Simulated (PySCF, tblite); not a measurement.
# C4H8GeSSi: geometry, infrared bands and NMR shifts

Wanted: the infrared bands and NMR shifts of C4H8GeSSi (`C#C[C@@H]1SC[SiH2][GeH2]1`), by calculation.

Programs: tblite 0.8.0 and PySCF 2.14.0, with density-fitted response routines of our own. Each step states its level of theory. These are calculated values for one molecule in the gas phase, unless marked as measured. Atoms are numbered from 0 throughout.

## Step 1: The molecule as given

15 atoms, charge 0, multiplicity 1; geometry from: force field or distance geometry start.

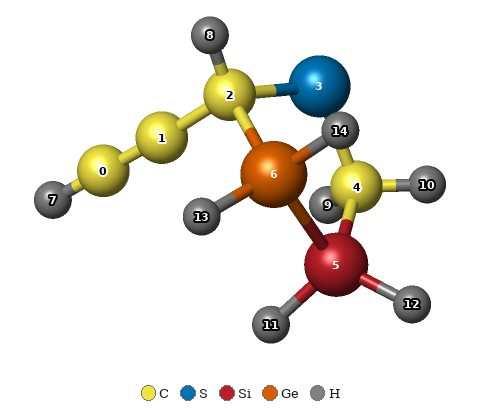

The starting geometry (carbon yellow, sulfur blue, silicon red, germanium orange, hydrogen grey), atoms numbered.

## Step 2: Optimising the geometry with GFN2-xTB

Job settings and geometry (Å):

```
{"job": {"kind": "relax", "xc": "GFN2-xTB", "basis": "xTB"}, "charge": 0, "multiplicity": 1}
C      2.462100    -1.321800    -0.100400
C      1.761200    -0.450600     0.400400
C      0.964700     0.583200     1.046000
S     -0.485100    -0.146300     1.787100
C     -1.499000    -0.944000     0.574400
Si    -1.357100    -0.053000    -1.051200
Ge     0.114000     1.638000    -0.392400
H      3.066300    -2.066800    -0.543500
H      1.550000     1.227500     1.717100
H     -1.229500    -2.002500     0.498700
H     -2.582800    -0.867300     0.881000
H     -0.640900    -0.903500    -2.018600
H     -2.620800     0.470700    -1.542400
H      1.132100     2.007200    -1.489900
H     -0.639600     2.837500     0.211900
```

Command:

```bash
$ OMP_NUM_THREADS=1 python probes_run.py task.json out
```

This one command runs all jobs of the session in turn.

Standard output:

```text
step      E/eV     max force
  0    -528.74272    2.851
  1    -528.87669    5.936
  2    -529.08175    1.481
  3    -529.13166    0.516
  4    -529.17074    0.540
  5    -529.20208    0.703
  6    -529.22541    0.490
  7    -529.24432    0.306
  8    -529.25814    0.402
  9    -529.27022    0.416
 10    -529.27917    0.227
 11    -529.28462    0.180
 12    -529.28823    0.154
 13    -529.29059    0.166
 14    -529.29239    0.145
 15    -529.29435    0.107
 16    -529.29649    0.142
 17    -529.29815    0.112
 18    -529.29895    0.081
 19    -529.29938    0.079
 20    -529.29994    0.084
 21    -529.30088    0.128
 22    -529.30219    0.132
 23    -529.30357    0.110
 24    -529.30478    0.082
 25    -529.30598    0.105
 26    -529.30763    0.153
 27    -529.31009    0.169
 28    -529.31279    0.133
 29    -529.31487    0.136
 30    -529.31670    0.166
 31    -529.31943    0.220
 32    -529.32430    0.317
 33    -529.33119    0.337
 34    -529.33784    0.238
 35    -529.34123    0.248
 36    -529.34176    0.264
 37    -529.34507    0.104
 38    -529.34662    0.083
 39    -529.34978    0.121
 40    -529.35155    0.090
 41    -529.35291    0.088
 42    -529.35393    0.118
 43    -529.35567    0.134
 44    -529.35761    0.114
 45    -529.35916    0.069
 46    -529.36002    0.056
 47    -529.36060    0.075
 48    -529.36121    0.056
 49    -529.36192    0.065
 50    -529.36267    0.073
 51    -529.36330    0.059
 52    -529.36372    0.050
 53    -529.36399    0.037
 54    -529.36424    0.043
 55    -529.36457    0.061
 56    -529.36500    0.071
 57    -529.36546    0.055
 58    -529.36584    0.046
 59    -529.36615    0.045
 60    -529.36646    0.051
 61    -529.36678    0.055
 62    -529.36714    0.051
 63    -529.36755    0.058
 64    -529.36809    0.074
 65    -529.36880    0.073
 66    -529.36953    0.065
 67    -529.37007    0.047
 68    -529.37038    0.043
 69    -529.37069    0.043
 70    -529.37124    0.065
 71    -529.37214    0.086
 72    -529.37342    0.115
 73    -529.37455    0.100
 74    -529.37523    0.054
 75    -529.37551    0.041
 76    -529.37566    0.045
 77    -529.37587    0.051
 78    -529.37628    0.054
 79    -529.37666    0.036
 80    -529.37688    0.025
 81    -529.37697    0.026
 82    -529.37701    0.016
 83    -529.37706    0.018
 84    -529.37712    0.028
 85    -529.37720    0.034
 86    -529.37726    0.032
 87    -529.37730    0.018
 88    -529.37732    0.016
 89    -529.37735    0.014
 90    -529.37737    0.023
 91    -529.37741    0.029
 92    -529.37746    0.024
 93    -529.37750    0.018
 94    -529.37754    0.016
 95    -529.37755    0.015
 96    -529.37758    0.015
 97    -529.37762    0.018
 98    -529.37767    0.022
 99    -529.37771    0.017
100    -529.37774    0.012
101    -529.37775    0.012
102    -529.37777    0.012
103    -529.37780    0.019
104    -529.37784    0.022
105    -529.37787    0.016
106    -529.37789    0.011
107    -529.37789    0.010
108    -529.37789    0.005
```

The steps of the relaxation: (not every step is listed)

| step | energy from step 0 (eV) | largest force (eV/Å) |
| --- | --- | --- |
| 0 | 0.0000 | 2.8514 |
| 1 | -0.1340 | 5.9356 |
| 2 | -0.3390 | 1.4811 |
| 3 | -0.3889 | 0.5155 |
| 4 | -0.4280 | 0.5401 |
| 5 | -0.4594 | 0.7026 |
| 6 | -0.4827 | 0.4896 |
| 7 | -0.5016 | 0.3058 |
| 8 | -0.5154 | 0.4020 |
| 17 | -0.5554 | 0.1124 |
| 26 | -0.5649 | 0.1530 |
| 35 | -0.5985 | 0.2476 |
| 44 | -0.6149 | 0.1143 |
| 53 | -0.6213 | 0.0371 |
| 62 | -0.6244 | 0.0512 |
| 71 | -0.6294 | 0.0859 |
| 80 | -0.6342 | 0.0247 |
| 89 | -0.6346 | 0.0145 |
| 98 | -0.6350 | 0.0218 |
| 103 | -0.6351 | 0.0194 |
| 104 | -0.6351 | 0.0220 |
| 105 | -0.6352 | 0.0156 |
| 106 | -0.6352 | 0.0110 |
| 107 | -0.6352 | 0.0105 |
| 108 | -0.6352 | 0.0049 |

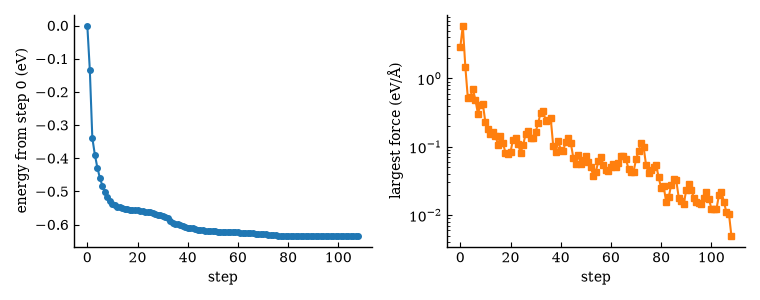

Energy and largest force along the relaxation.

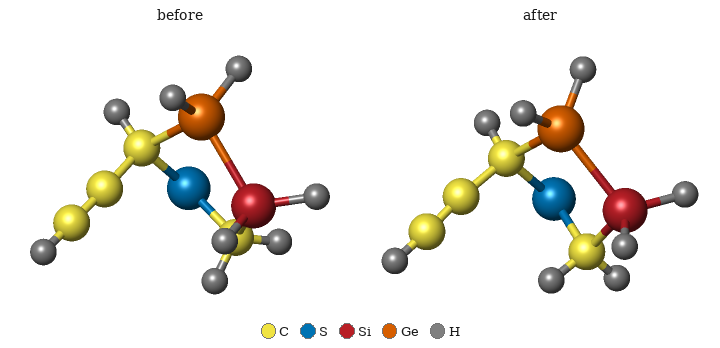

Before and after, at one scale.

Distances of close pairs at the start and the end, largest changes first:

| bond | before (Å) | after (Å) | change (Å) |
| --- | --- | --- | --- |
| C2–S3 | 1.784 | 1.842 | +0.058 |
| C4–Si5 | 1.859 | 1.913 | +0.054 |
| S3–C4 | 1.771 | 1.823 | +0.052 |
| C4–H10 | 1.129 | 1.087 | -0.042 |
| C2–Ge6 | 1.976 | 2.016 | +0.040 |
| Ge6–H13 | 1.542 | 1.512 | -0.030 |
| Ge6–H14 | 1.540 | 1.511 | -0.029 |
| C0–C1 | 1.225 | 1.199 | -0.026 |

The end geometry stands in the next job.

## Step 3: Vibrational analysis with GFN2-xTB

Job settings and geometry (Å):

```
{"job": {"kind": "ir", "xc": "GFN2-xTB", "basis": "xTB"}, "charge": 0, "multiplicity": 1}
C      2.461538    -1.345693     0.257469
C      1.772241    -0.433071     0.619102
C      0.845541     0.594479     0.985831
S     -0.636817    -0.143273     1.792551
C     -1.302050    -1.072216     0.372602
Si    -1.608255     0.117590    -1.094197
Ge     0.142408     1.606605    -0.609789
H      3.110362    -2.121844    -0.020271
H      1.277558     1.243809     1.748817
H     -0.580552    -1.853163     0.131051
H     -2.208427    -1.544543     0.742824
H     -1.470765    -0.602634    -2.359398
H     -2.925998     0.736018    -0.950805
H      1.306195     1.838837    -1.547258
H     -0.187393     2.987089    -0.090442
```

Standard output:

```text
mode    cm-1     km/mol
  1      51.2      1.04
  2     102.0      0.06
  3     116.3      0.84
  4     165.1      4.18
  5     214.1      2.01
  6     273.1      3.07
  7     311.9     24.37
  8     334.3     10.43
  9     368.2      9.55
 10     427.8      0.52
 11     439.6      6.18
 12     518.9     60.03
 13     528.1     36.11
 14     555.4    159.80
 15     589.0     70.11
 16     608.1     76.39
 17     634.9     93.14
 18     666.6     47.49
 19     695.9     92.00
 20     714.2      1.33
 21     726.7     92.59
 22     744.3    226.89
 23     761.2     73.98
 24     847.1    170.90
 25    1008.6     18.32
 26    1020.0      9.46
 27    1060.0      5.75
 28    1150.2      1.39
 29    1171.9      4.15
 30    1422.9      1.53
 31    1877.8    345.74
 32    1952.8    491.59
 33    2252.5    168.61
 34    2259.7      4.81
 35    2262.6    409.09
 36    2944.5     12.46
 37    2961.6      7.26
 38    3014.6      6.15
 39    3392.5      3.61
```

The strongest bands and the atoms that carry them (share of the mass-weighted mode):

| cm⁻¹ | km/mol | atoms |
| --- | --- | --- |
| 555 | 159.8 | H13 38 %, C2 15 %, H12 12 % |
| 635 | 93.1 | H7 37 %, H14 10 % |
| 744 | 226.9 | H11 30 %, H12 30 %, C4 14 %, Si5 10 % |
| 847 | 170.9 | H14 47 %, H13 45 % |
| 1878 | 345.7 | H13 56 %, H14 43 % |
| 1953 | 491.6 | H14 56 %, H13 43 % |
| 2252 | 168.6 | H11 53 %, H12 44 % |
| 2263 | 409.1 | H12 48 %, H11 42 % |

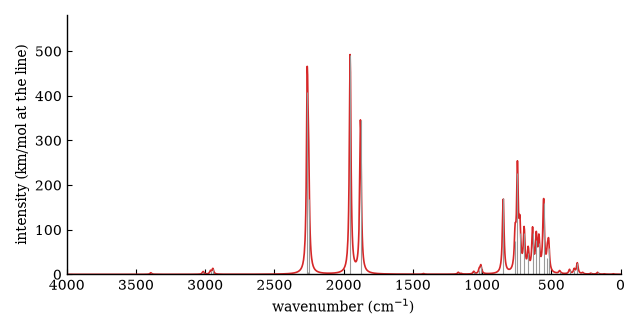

The infrared spectrum from these modes, unscaled. Lines are broadened to a width of 14 cm⁻¹ (Lorentzian).

## Step 4: Shielding tensors: PBE0/pcSseg-1

The job, as its differences from that of step 3:

```diff
@@ -1,2 +1,2 @@
-{"job": {"kind": "ir", "xc": "GFN2-xTB", "basis": "xTB"}, "charge": 0, "multiplicity": 1}
+{"job": {"kind": "nmr", "xc": "PBE0", "basis": "pcSseg-1"}, "charge": 0, "multiplicity": 1}
 C      2.461538    -1.345693     0.257469
```

With the program's defaults for keys left out, this is: GIAO PBE0/pcSseg-1 NMR shielding, non-relativistic, gas phase.

Standard output:

```text
coarse grid: 60640 points
cycle   1  E = -2920.8017904759  dE =  1.184e-01  |g| = 8.967e-01  |ddm| = 3.955e+00
cycle   2  E = -2920.7870492527  dE =  1.474e-02  |g| = 8.849e-01  |ddm| = 1.246e+00
cycle   3  E = -2920.8696319943  dE = -8.258e-02  |g| = 1.114e-01  |ddm| = 7.278e-01
cycle   4  E = -2920.8706633054  dE = -1.031e-03  |g| = 7.502e-02  |ddm| = 1.858e-01
cycle   5  E = -2920.8720860334  dE = -1.423e-03  |g| = 1.542e-02  |ddm| = 7.159e-02
cycle   6  E = -2920.8721413405  dE = -5.531e-05  |g| = 3.801e-03  |ddm| = 2.093e-02
cycle   7  E = -2920.8721447171  dE = -3.377e-06  |g| = 1.280e-03  |ddm| = 4.755e-03
final grid: 124520 points
cycle   8  E = -2920.8721628097  dE =  3.047e-07  |g| = 1.784e-03  |ddm| = 4.197e-03
cycle   9  E = -2920.8721617547  dE =  1.055e-06  |g| = 2.733e-03  |ddm| = 4.384e-03
cycle  10  E = -2920.8721635693  dE = -1.815e-06  |g| = 3.612e-04  |ddm| = 2.605e-03
cycle  11  E = -2920.8721636006  dE = -3.124e-08  |g| = 5.731e-05  |ddm| = 3.149e-04
cycle  12  E = -2920.8721636015  dE = -9.381e-10  |g| = 1.102e-05  |ddm| = 1.069e-04
converged SCF energy = -2920.8721636015

GIAO shielding tensors (ppm)
atom      isotropic    diamagn.    paramagn.     s11        s22        s33       span
  0 C      106.912     258.442    -151.530     35.740     52.466    232.529    196.789
  1 C       98.777     262.556    -163.779    -14.520     10.581    300.270    314.791
  2 C      159.839     251.593     -91.754    147.835    155.131    176.551     28.716
  3 S      436.227    1055.616    -619.389    281.149    398.685    628.848    347.699
  4 C      169.824     254.085     -84.261    145.687    170.877    192.909     47.221
  5 Si     414.876     878.602    -463.726    366.231    417.908    460.491     94.261
  6 Ge    1520.187    2756.650   -1236.463   1376.941   1509.888   1673.733    296.793
  7 H       29.818      34.143      -4.325     24.486     24.797     40.171     15.686
  8 H       28.301      29.809      -1.508     23.928     24.802     36.172     12.244
  9 H       29.098      30.725      -1.627     23.346     27.015     36.933     13.586
 10 H       29.457      29.203       0.255     23.203     26.815     38.354     15.151
 11 H       27.357      27.475      -0.119     23.376     24.227     34.467     11.090
 12 H       27.742      27.504       0.238     23.574     24.825     34.827     11.252
 13 H       27.271      28.921      -1.650     19.808     22.336     39.668     19.860
 14 H       27.540      29.401      -1.862     20.718     21.873     40.028     19.310
```

Wall time 45 s (1 thread of Intel Xeon Platinum 8488C, shared host); peak memory 0.87 GiB.

The references, computed at this level on geometries of the same kind, shield at (ppm): ¹H TMS 31.72, ¹³C TMS 186.9, ²⁹Si TMS 349.2, ³³S CS2 504, ⁷³Ge GeMe4 1331. Their shielding less the atom's gives the shift. The references are single molecules in the gas phase.

| atoms | environment | σ (ppm) | δ (ppm) |
| --- | --- | --- | --- |
| C1 | alkyne carbon | 98.8 | 88.1 |
| C0 | terminal alkyne carbon | 106.9 | 80.0 |
| C2 | propargylic sp3 CH bonded to Ge and S | 159.8 | 27.1 |
| C4 | sp3 CH2 bonded to S and Si | 169.8 | 17.1 |
| H13 | hydrogen on a germanium bonded to C, Si, in a 5-membered ring | 27.27 | 4.45 |
| H11 | hydrogen on a silicon bonded to C, Ge, in a 5-membered ring | 27.36 | 4.36 |
| H14 | hydrogen on a germanium bonded to C, Si, in a 5-membered ring | 27.54 | 4.18 |
| H12 | hydrogen on a silicon bonded to C, Ge, in a 5-membered ring | 27.74 | 3.98 |
| H8 | hydrogen on a propargylic sp3 CH bonded to Ge and S | 28.30 | 3.42 |
| H9 | hydrogen on an sp3 CH2 bonded to S and Si | 29.10 | 2.62 |
| H10 | hydrogen on an sp3 CH2 bonded to S and Si | 29.46 | 2.26 |
| H7 | hydrogen on a terminal alkyne carbon | 29.82 | 1.90 |
| S3 | sulfide sulfur | 436 | 68 |
| Si5 | silicon bonded to C, Ge, 2 H, in a 5-membered ring | 414.9 | -65.7 |
| Ge6 | germanium bonded to C, Si, 2 H, in a 5-membered ring | 1520 | -189 |

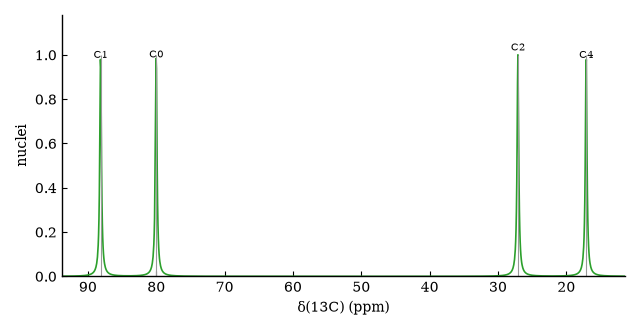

¹³C lines at the computed shifts, without couplings. Lines are broadened to a width of 0.28 ppm (Lorentzian).

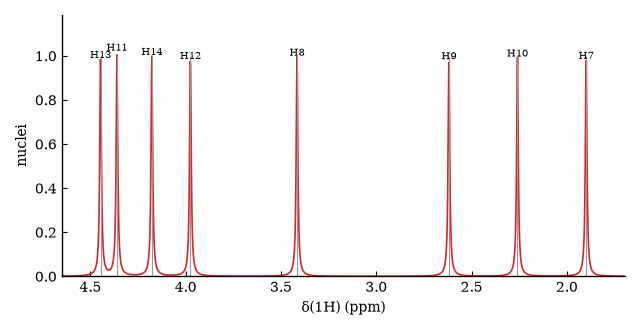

¹H lines at the computed shifts, without couplings. Lines are broadened to a width of 0.01 ppm (Lorentzian).

Charges from the same density, by scheme (e):

| atoms | Mulliken | IAO | Hirshfeld | ESP fit |
| --- | --- | --- | --- | --- |
| C0 | -0.37 | -0.26 | -0.12 | -0.38 |
| C1 | 0.35 | -0.03 | -0.06 | -0.01 |
| C2 | -0.62 | -0.42 | -0.10 | -0.20 |
| S3 | 0.06 | 0.11 | 0.01 | -0.16 |
| C4 | -0.61 | -0.62 | -0.17 | -0.44 |
| Si5 | 0.58 | 0.48 | 0.25 | 0.32 |
| Ge6 | 0.07 | 0.35 | 0.23 | 0.12 |

ESP fit charges:

C0 -0.38; C1 -0.01; C2 -0.20; S3 -0.16; C4 -0.44; Si5 0.32; Ge6 0.12; H7 0.29; H8 0.24; H9 0.19; H10 0.23; H11 -0.07; H12 -0.06; H13 -0.02; H14 -0.05

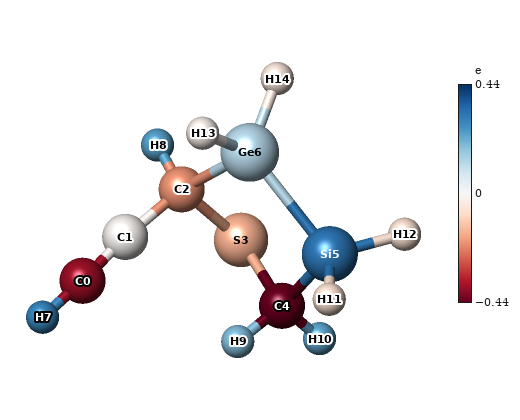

ESP fit charges, as colours on the atoms.

Mayer bond orders: C0–C1 2.52, C1–C2 0.94, C2–S3 1.00, S3–C4 0.98, C4–Si5 0.85, Si5–Ge6 0.90, Ge6–C2 0.80.

Ring of atoms C2, S3, C4, Si5, Ge6: NICS(0) -6.1, NICS(1) -4.7, NICS(1)zz -2.9 ppm (means of both faces).

The fields below are evaluated on a grid from the run's orbitals.

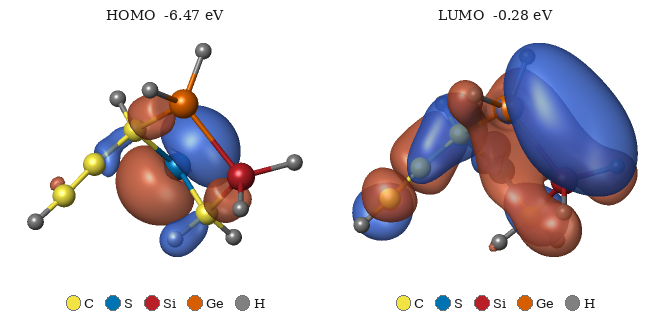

PBE0/pcSseg-1 orbitals near the gap, drawn at the value that encloses 70 % of each; the two colours are the two signs.

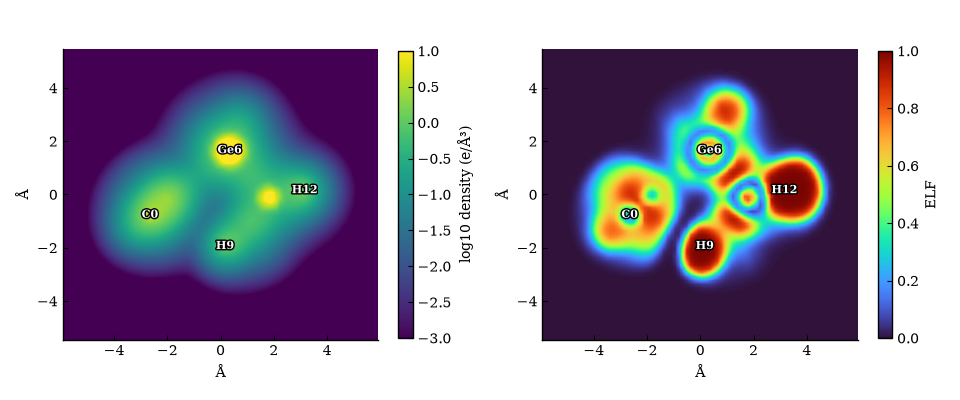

Density (left) and ELF (right) in a plane through or near 4 of the atoms.

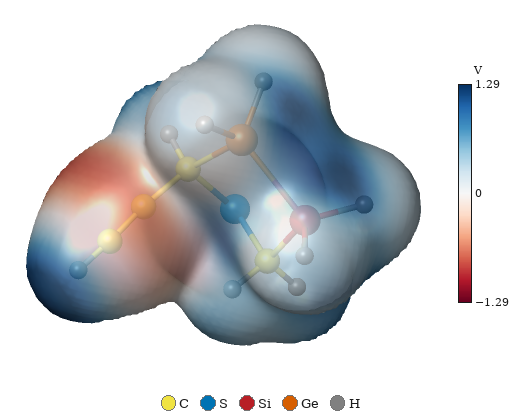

Electrostatic potential on the surface of density 0.002 e/bohr³; red is low, blue high. It runs from -1.00 V near S3 to 1.29 V near H7.

## Step 5: What came out

| quantity | value |
| --- | --- |
| strongest single infrared mode (GFN2-xTB) | 1953 cm⁻¹, 492 km/mol |
| zero-point energy (GFN2-xTB) | 58.8 kcal/mol |
| ¹³C shifts against TMS (PBE0/pcSseg-1) | 88.1, 80.0, 27.1, 17.1 ppm |
| ¹H shifts against TMS (PBE0/pcSseg-1) | 4.45, 4.36, 4.18, 3.98, 3.42, 2.62, 2.26, 1.90 ppm |
| ³³S shifts against CS2 (PBE0/pcSseg-1) | 68 ppm |
| ²⁹Si shifts against TMS (PBE0/pcSseg-1) | -65.7 ppm |
| ⁷³Ge shifts against GeMe4 (PBE0/pcSseg-1) | -189 ppm |
| surface potential, least and greatest | -1.00 V and 1.29 V |

**Reading.** Over 108 steps the energy fell by 0.635 eV; of the close pairs, C2–S3 changed most, 1.784 to 1.842 Å. No mode is imaginary among the 39: a minimum at this level. The strongest single mode, at 1953 cm⁻¹, moves mainly H14 and H13. GFN2-xTB is a fitted tight-binding method: band positions and strengths are rough. Its intensities can rank the bands wrongly. At PBE0/pcSseg-1: The largest span, 348 ppm, is at S3, where the paramagnetic term is -619 ppm. Spin-orbit coupling is left out, which matters for shieldings and couplings at and beside the heavy atoms.
